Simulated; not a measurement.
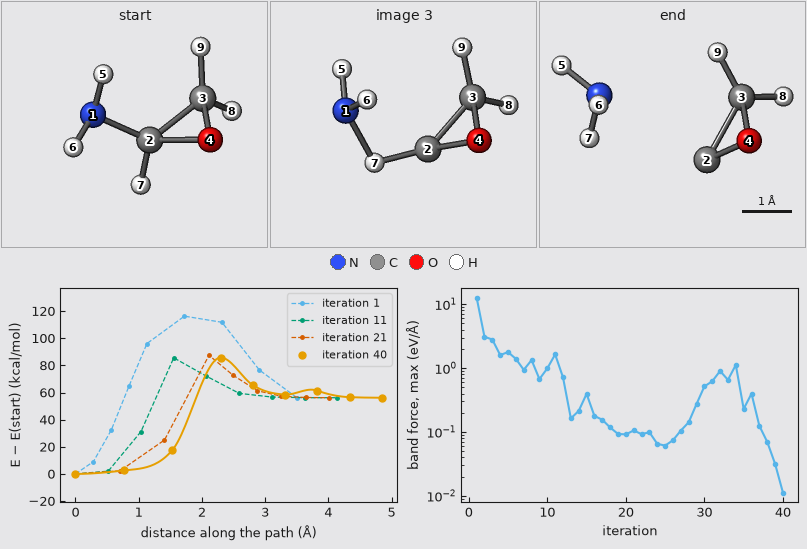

A search for the minimum-energy path of C₂H₅NO by the nudged elastic band. Images are numbered from 0 (start) to 8 (end). The plot follows the band through its iterations. Style: ball-and-stick. Shown at a tilt.

All numbers below come from an electronic-structure code, RKS B3LYP-D4/6-31G*. Run with 7 movable images; climbing image; force threshold 0.03 eV/Å; iteration limit 60; starting path through a guess of the saddle point.

### How did the profile develop, and is the result final?

The run is converged, with reservations. The band converged in 40 iterations. The largest component of the band force went from 13 to 0.011 eV/Å. The climbing image converged on the top of the path. Its vibrational analysis gives one imaginary mode (1425i cm⁻¹), as a transition state must have. The first iteration put the highest image at 116.3 kcal/mol. The highest point, image 3, lies 85.8 kcal/mol above the start and 29.6 kcal/mol above the end; the end is at +56.2 kcal/mol relative to the start. The profile has 2 maxima (images 3, 6) with a dip at image 5 (+58.5 kcal/mol), so the process runs in steps.

Wall time of the runs: B3LYP-D4/6-31G* vibrational analysis, 62 s; B3LYP-D4/6-31G* path search (9 atoms), 6.9 min. They ran on one thread (processor not recorded). Launch command: `dft run input.yaml --threads 1 --pin off --max-ram 2048MiB --backend cpu --events-out ev --progress --plain --runs-dir out`. This isn't a like-for-like benchmark. The program was a development build.
